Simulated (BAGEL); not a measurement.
# quartet C2H3F2Si: levels of theory compared

Aim: a comparison of 5 runs (UHF/STO-3G, UHF/3-21G, UHF/6-31G*, ROHF/cc-pVDZ, UHF/cc-pVDZ) of quartet C2H3F2Si. 

Program for the calculation: BAGEL 1.2.2.

### Step 1. Starting point

The species is C2H3F2Si (8 atoms), meant as a quartet with charge 0. As SMILES of the parent species, `[H]/[C]=C\[SiH](F)F`. The shape is that of a PBE0-D4/def2-TZVP optimisation. This is one conformer, not always the lowest. That shape belongs to the parent species and isn't relaxed for this state.

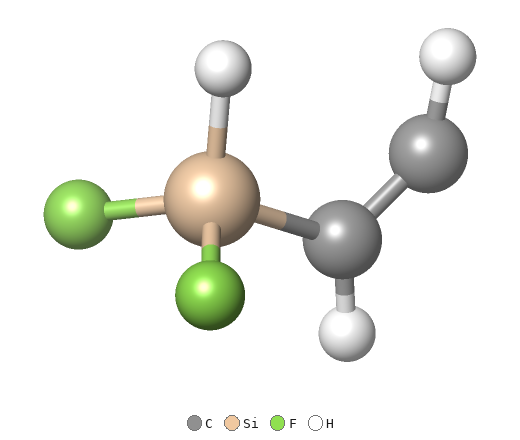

The structure, seen from a chosen angle (carbon grey, silicon light orange, fluorine green, hydrogen white).

### Step 2. The energy at UHF/STO-3G (density fitting with qzvpp-jkfit) (run 1)

File job.json:

```json
{ "bagel" : [

{
  "title" : "molecule",
  "basis" : "sto-3g",
  "df_basis" : "qzvpp-jkfit",
  "angstrom" : true,
  "geometry" : [
    { "atom" : "C", "xyz" : [    0.855200,    0.475100,    1.494400 ] },
    { "atom" : "C", "xyz" : [    0.948700,    0.119800,    0.241900 ] },
    { "atom" : "Si", "xyz" : [   -0.602400,   -0.240700,   -0.691900 ] },
    { "atom" : "F", "xyz" : [   -0.572000,   -1.723000,   -1.260300 ] },
    { "atom" : "F", "xyz" : [   -0.719900,    0.713400,   -1.955600 ] },
    { "atom" : "H", "xyz" : [    0.063700,    0.635800,    2.215100 ] },
    { "atom" : "H", "xyz" : [    1.921500,    0.036900,   -0.245900 ] },
    { "atom" : "H", "xyz" : [   -1.802600,   -0.074200,    0.146400 ] }
  ]
},
{
  "title" : "uhf",
  "nopen" : 3
},
{
  "title" : "print",
  "file" : "orbitals.molden",
  "orbitals" : true
}

]}
```

Run with:

```console
BAGEL_NUM_THREADS=1 BAGEL job.json > job.out
```

The log of the run:

```text
* using 1 threads per process

  ===============================================================
  ===============================================================

  *** Geometry ***

  { "atom" : "C", "xyz" : [      1.616094,      0.897809,      2.824007 ] },
  { "atom" : "C", "xyz" : [      1.792783,      0.226389,      0.457125 ] },
  { "atom" : "Si", "xyz" : [     -1.138371,     -0.454857,     -1.307502 ] },
  { "atom" : "F", "xyz" : [     -1.080923,     -3.255998,     -2.381622 ] },
  { "atom" : "F", "xyz" : [     -1.360414,      1.348131,     -3.695548 ] },
  { "atom" : "H", "xyz" : [      0.120376,      1.201488,      4.185932 ] },
  { "atom" : "H", "xyz" : [      3.631109,      0.069731,     -0.464684 ] },
  { "atom" : "H", "xyz" : [     -3.406420,     -0.140218,      0.276656 ] },

  Number of auxiliary basis functions:      486

  Since a DF basis is specified, we compute 2- and 3-index integrals:
    o Being stored without compression. Storage requirement is 0.004 GB

  Number of basis functions:       32
  Number of electrons      :       47

    * METHOD: MOLECULE                             0.16

  *** Open-shell HF ***

  === Nuclear Repulsion ===
   221.9496659392

      * DIIS with orbital gradients will be used.

  === UHF iteration (sto-3g) ===
      0       -557.89771053          0.03109295           0.04
      1       -558.02777178          0.00795314           0.04
      2       -558.03963089          0.00291403           0.04
      3       -558.04199096          0.00104264           0.04
      4       -558.04249945          0.00013453           0.04
      5       -558.04255213          0.00004233           0.04
      6       -558.04256207          0.00002130           0.04
      7       -558.04256521          0.00000750           0.04
      8       -558.04256543          0.00000181           0.04
      9       -558.04256543          0.00000029           0.04
     10       -558.04256543          0.00000010           0.04
     11       -558.04256544          0.00000004           0.04
     12       -558.04256544          0.00000002           0.04
     13       -558.04256543          0.00000001           0.04
    * SCF iteration converged.

    * S^2 (UHF) is 3.7707

    * Permanent dipole moment:
           (    0.001322,    -0.119640,    -0.419477) a.u.

    * METHOD: UHF                                  0.59

    * METHOD: PRINT                                0.00

  ===============================================================
```

Run time: 0.98 s. Hardware: 1 thread of Intel Xeon Platinum 8488C (Sapphire Rapids), shared host.

### Step 3. A single-point energy at UHF/3-21G (density fitting with qzvpp-jkfit) (run 2)

job.json: that of step 2 with these lines changed.

```diff
@@ -4,5 +4,5 @@
   "title" : "molecule",
-  "basis" : "sto-3g",
+  "basis" : "3-21g",
   "df_basis" : "qzvpp-jkfit",
-  "angstrom" : true,
+  "angstrom" : "true",
   "geometry" : [
@@ -25,3 +25,3 @@
   "file" : "orbitals.molden",
-  "orbitals" : true
+  "orbitals" : "true"
 }
```

Run with:

```console
BAGEL_NUM_THREADS=1 BAGEL job.json > job.out
```

The log of the run:

```text
* using 1 threads per process

  ===============================================================
  ===============================================================

  *** Geometry ***

  { "atom" : "C", "xyz" : [      1.616094,      0.897809,      2.824007 ] },
  { "atom" : "C", "xyz" : [      1.792783,      0.226389,      0.457125 ] },
  { "atom" : "Si", "xyz" : [     -1.138371,     -0.454857,     -1.307502 ] },
  { "atom" : "F", "xyz" : [     -1.080923,     -3.255998,     -2.381622 ] },
  { "atom" : "F", "xyz" : [     -1.360414,      1.348131,     -3.695548 ] },
  { "atom" : "H", "xyz" : [      0.120376,      1.201488,      4.185932 ] },
  { "atom" : "H", "xyz" : [      3.631109,      0.069731,     -0.464684 ] },
  { "atom" : "H", "xyz" : [     -3.406420,     -0.140218,      0.276656 ] },

  Number of auxiliary basis functions:      486

  Since a DF basis is specified, we compute 2- and 3-index integrals:
    o Being stored without compression. Storage requirement is 0.012 GB

  Number of basis functions:       55
  Number of electrons      :       47

    * METHOD: MOLECULE                             0.17

  *** Open-shell HF ***

  === Nuclear Repulsion ===
   221.9496659392

      * DIIS with orbital gradients will be used.

  === UHF iteration (3-21g) ===
      0       -561.98108945          0.04980695           0.07
      1       -562.13449570          0.02816986           0.07
      2       -562.17112871          0.01548326           0.07
      3       -562.18481355          0.00187589           0.07
      4       -562.18625998          0.00035300           0.07
      5       -562.18637404          0.00012255           0.07
      6       -562.18639823          0.00003548           0.07
      7       -562.18640332          0.00001918           0.07
      8       -562.18640504          0.00000534           0.07
      9       -562.18640512          0.00000201           0.07
     10       -562.18640512          0.00000078           0.07
     11       -562.18640512          0.00000025           0.07
     12       -562.18640512          0.00000011           0.07
     13       -562.18640512          0.00000005           0.07
     14       -562.18640512          0.00000003           0.07
     15       -562.18640512          0.00000001           0.07
     16       -562.18640512          0.00000001           0.07
    * SCF iteration converged.

    * S^2 (UHF) is 3.7683

    * Permanent dipole moment:
           (   -0.108609,    -0.241474,    -0.822638) a.u.

    * METHOD: UHF                                  1.33

    * METHOD: PRINT                                0.01

  ===============================================================
```

It took 1.7 s on 1 thread of Intel Xeon Platinum 8488C (Sapphire Rapids), shared host.

Runs 3 to 4 aren't shown in full; the table further down has their settings and results.

### Step 4. The energy at UHF/cc-pVDZ (density fitting with qzvpp-jkfit) (run 5)

File input.json:

```json
{ "bagel": [

{
  "title": "molecule",
  "basis": "cc-pvdz.json",
  "df_basis": "qzvpp-jkfit",
  "angstrom": true,
  "geometry": [
    { "atom": "C", "xyz": [    0.855200,    0.475100,    1.494400 ] },
    { "atom": "C", "xyz": [    0.948700,    0.119800,    0.241900 ] },
    { "atom": "Si", "xyz": [   -0.602400,   -0.240700,   -0.691900 ] },
    { "atom": "F", "xyz": [   -0.572000,   -1.723000,   -1.260300 ] },
    { "atom": "F", "xyz": [   -0.719900,    0.713400,   -1.955600 ] },
    { "atom": "H", "xyz": [    0.063700,    0.635800,    2.215100 ] },
    { "atom": "H", "xyz": [    1.921500,    0.036900,   -0.245900 ] },
    { "atom": "H", "xyz": [   -1.802600,   -0.074200,    0.146400 ] }
  ]
},
{ "title": "uhf", "nopen": 3 },
{ "title": "print", "file": "orbitals.molden", "orbitals": true }

]}
```

The basis set cc-pVDZ is read from a file made from the Basis Set Exchange's data (not shown).

Run with:

```console
BAGEL_NUM_THREADS=1 BAGEL input.json > input.out
```

The log of the run:

```text
* using 1 threads per process

  ===============================================================
  ===============================================================

  *** Geometry ***

  { "atom" : "C", "xyz" : [      1.616094,      0.897809,      2.824007 ] },
  { "atom" : "C", "xyz" : [      1.792783,      0.226389,      0.457125 ] },
  { "atom" : "Si", "xyz" : [     -1.138371,     -0.454857,     -1.307502 ] },
  { "atom" : "F", "xyz" : [     -1.080923,     -3.255998,     -2.381622 ] },
  { "atom" : "F", "xyz" : [     -1.360414,      1.348131,     -3.695548 ] },
  { "atom" : "H", "xyz" : [      0.120376,      1.201488,      4.185932 ] },
  { "atom" : "H", "xyz" : [      3.631109,      0.069731,     -0.464684 ] },
  { "atom" : "H", "xyz" : [     -3.406420,     -0.140218,      0.276656 ] },

  Number of auxiliary basis functions:      486

  Since a DF basis is specified, we compute 2- and 3-index integrals:
    o Being stored without compression. Storage requirement is 0.031 GB

  Number of basis functions:       89
  Number of electrons      :       47

    * METHOD: MOLECULE                             0.24

  *** Open-shell HF ***

  === Nuclear Repulsion ===
   221.9496659392

      * DIIS with orbital gradients will be used.

  === UHF iteration (cc-pvdz.json) ===
      0       -564.94597868          0.02794831           0.14
      1       -565.13153600          0.01798701           0.13
      2       -565.18795564          0.01044036           0.13
      3       -565.21791001          0.00164744           0.13
      4       -565.21997608          0.00045350           0.13
      5       -565.22020342          0.00016462           0.13
      6       -565.22024589          0.00003446           0.14
      7       -565.22025186          0.00001585           0.13
      8       -565.22025371          0.00000559           0.13
      9       -565.22025402          0.00000245           0.14
     10       -565.22025406          0.00000102           0.14
     11       -565.22025406          0.00000030           0.14
     12       -565.22025406          0.00000014           0.13
     13       -565.22025406          0.00000006           0.13
     14       -565.22025406          0.00000003           0.14
     15       -565.22025406          0.00000001           0.13
     16       -565.22025406          0.00000001           0.13
    * SCF iteration converged.

    * S^2 (UHF) is 3.7703

    * Permanent dipole moment:
           (   -0.130092,    -0.215952,    -0.728590) a.u.

    * METHOD: UHF                                  2.45

    * METHOD: PRINT                                0.01

  ===============================================================
```

Run time: 2.9 s. Hardware: 1 thread of Intel Xeon Platinum 8488C (Sapphire Rapids), shared host; peak memory 0.12 GiB.

### Step 5. All runs side by side

| run | level | energy (Eh) | dipole moment (D) | ⟨S²⟩ | wall time |
| --- | --- | --- | --- | --- | --- |
| 1 | UHF/STO-3G (density fitting with qzvpp-jkfit) | -558.042565 | 1.11 | 3.771 | 0.98 s |
| 2 | UHF/3-21G (density fitting with qzvpp-jkfit) | -562.186405 | 2.20 | 3.768 | 1.7 s |
| 3 | UHF/6-31G* (density fitting with qzvpp-jkfit, spherical functions) | -565.206531 | 1.81 | 3.770 | 2.6 s |
| 4 | ROHF/cc-pVDZ (density fitting with qzvpp-jkfit) | -565.212088 | 1.97 | 3.750 | 3 s |
| 5 | UHF/cc-pVDZ (density fitting with qzvpp-jkfit) | -565.220254 | 1.96 | 3.770 | 2.9 s |

### Step 6. Summary of results

| quantity | value |
| --- | --- |
| run 5: total energy | -565.22025 Eh |
| run 5: dipole moment | 1.96 D |
| run 5: ⟨S²⟩ | 3.770 |

**Reading.** The dipole moment (its size) runs from 1.11 D (UHF/STO-3G) to 2.20 D (UHF/3-21G). In run 1 the basis is minimal, so the values are rough. All runs together took 11 s, the longest 3 s.
